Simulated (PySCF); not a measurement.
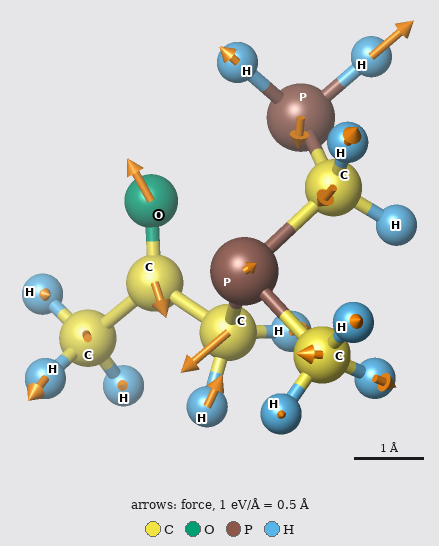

Starting geometry of C5H12OP2 with the computed forces as orange arrows. The picture is a ball-and-stick view, seen from a free direction.

The start comes from GFN2-xTB. Its atoms were then displaced at random by about 0.01 Å.

Level of theory: PBE0-D3(BJ)/def2-SVP geometry optimisation, gas phase in PySCF. 

Question: Is this structure relaxed? If not, where do the atoms go?

Answer: It isn't relaxed: the largest force vector, on a C atom, is 1.84 eV/Å. The final displacements have little in common with the starting forces (cosine between the two patterns 0.20). Over 11 geometry steps the energy falls by 8.36 kcal/mol. The largest move after the best rigid fit is that of the O atom, 0.35 Å. By element the largest moves are O 0.35 Å, H 0.28 Å, P 0.20 Å, C 0.18 Å. Near-neighbour distances that change, for instance: O–P 2.513 → 3.008 Å, H–P 1.372 → 1.433 Å, H–P 1.392 → 1.425 Å, C–H 1.135 → 1.102 Å. Bond angles that change, for instance: C–C–P 107.9° → 111.8°, P–C–H 112.6° → 109.3°, C–P–C 98.0° → 101.2°. Cost: 4 min on 1 thread of Arm Neoverse V1 (shared host).
